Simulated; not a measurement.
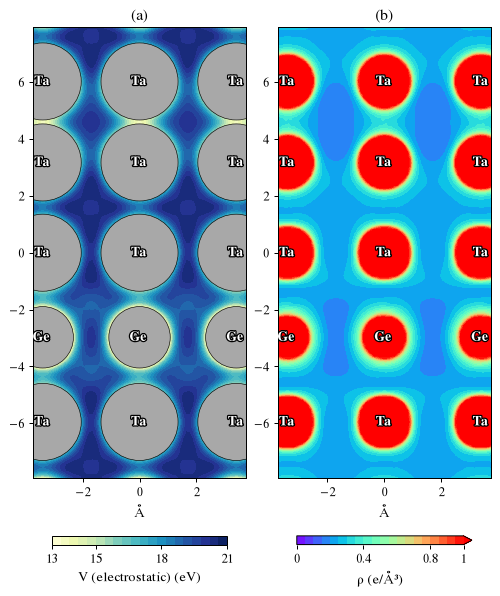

Ta4Ge. (a) electrostatic potential (local pseudopotential plus Hartree) felt by an electron; (b) valence pseudo-density on the (010) plane of the conventional cell. Grey discs cover the atomic cores in the potential map.

Space group I4/mmm; a generated structure, not necessarily the stable one; computed pressure about −3 GPa in this cell.

All numbers below come from an electronic-structure code, DFT r2SCAN, scalar-relativistic, plane waves, PAW.

The density is the valence pseudo-density of a PAW calculation; it isn't the true density close to the nuclei.

Input file:

```
crystal:
  lattice:
    - [-1.702418436, 1.702418436, 7.5729994352]
    - [1.702418436, -1.702418436, 7.5729994352]
    - [1.702418436, 1.702418436, -7.5729994352]
  atoms:
    - { symbol: Ta, position: [0.1964222371, 0.1964222371, 0.0] }
    - { symbol: Ta, position: [0.8035777629, 0.8035777629, 0.0] }
    - { symbol: Ta, position: [0.4059880758, 0.4059880758, 0.0] }
    - { symbol: Ta, position: [0.5940119242, 0.5940119242, 0.0] }
    - { symbol: Ge, position: [0.0, 0.0, 0.0] }
basis:
  ecutwfc: 500
kpoints:
  mp_grid: { grid: [12, 12, 12] }
  band_path:
    path:
      - [[0.0, 0.0, 0.0], [0.0, 0.0, 0.5], [0.25, 0.25, 0.25], [0.0, 0.5, 0.0], [0.0, 0.0, 0.0], [0.5, 0.5, -0.5], [0.26263388, 0.73736612, -0.26263388]]
      - [[-0.26263388, 0.26263388, 0.26263388], [0.0, 0.0, 0.0]]
      - [[0.0, 0.0, 0.5], [-0.02526776, 0.02526776, 0.5]]
      - [[0.5, 0.5, -0.02526776], [0.5, 0.5, -0.5]]
    npoints: 14
hamiltonian:
  xc: r2scan
scf:
  occupations: { method: gaussian, width: 0.1 }
  n_extra_bands: 12
output:
  forces: true
  stress: true
  eigenvalues: true
  populations: true
  dos: { projected: true, de: 0.02, nscf_kmesh: { grid: [15, 15, 15] } }
  bader: true
  write_density: true
  write_potential: true
  elf: true
  volumetric_format: npy
```

Command:

```sh
dft run input.yaml --threads 1 --pin off --max-ram 2560MiB --backend cpu --events-out ev --progress --plain --runs-dir out
```

Below, planes, directions and counts refer to the conventional cell (a = 3.40 Å, b = 3.40 Å, c = 15.15 Å, α = 90.00°, β = 90.00°, γ = 90.00°).

Interpret the plot.

Answer. The plane passes through Ta and Ge nuclei.
Ta–Ta (2.85 Å): ρ at the midpoint is about 0.33 e/Å³.
Ta–Ge (2.97 Å): ρ is about 0.23 e/Å³ halfway.
Between the atoms the lowest density in this plane is 0.16 e/Å³.
Outside the cores the potential energy rises away from the atoms and is highest about 1.8 Å from the nearest atoms; its zero is arbitrary.

Metal or insulator at this level of theory?

Answer. It is gapless in this calculation (a metal or semimetal).

The r2SCAN single point behind this (5 atoms in its input) took 10 min (wall time) on one thread of AMD EPYC 7R43 (Zen 3), with a peak memory of 1.3 GiB. The host was shared, and the program was a development build.
